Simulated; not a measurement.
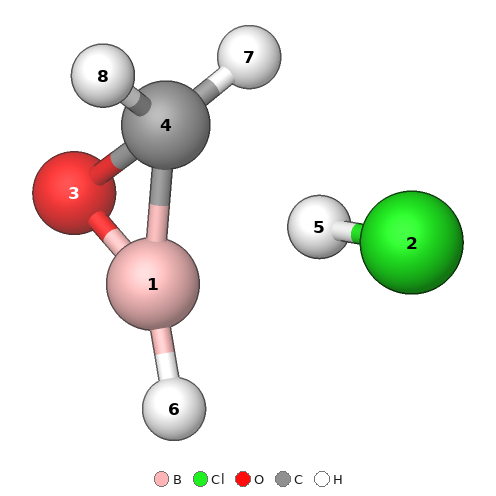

The computed structure is the end point of a PBE0-D4/def2-TZVP optimisation.

What are the angles O3–B1–C4, O3–B1–H6, C4–B1–H6, B1–O3–C4, B1–C4–O3, B1–C4–H7, O3–C4–H7, H7–C4–H8?

| angle | degrees |
| --- | --- |
| O3–B1–C4 | 62.9 |
| O3–B1–H6 | 138.3 |
| C4–B1–H6 | 158.8 |
| B1–O3–C4 | 65.2 |
| B1–C4–O3 | 52.0 |
| B1–C4–H7 | 122.3 |
| O3–C4–H7 | 112.6 |
| H7–C4–H8 | 114.7 |

Timing: the PBE0-D4/def2-TZVP run behind this (8 atoms in its input) needed 74 s on 2 threads of Arm Neoverse V1. The host was shared, so the time is rough. The program was a development build.
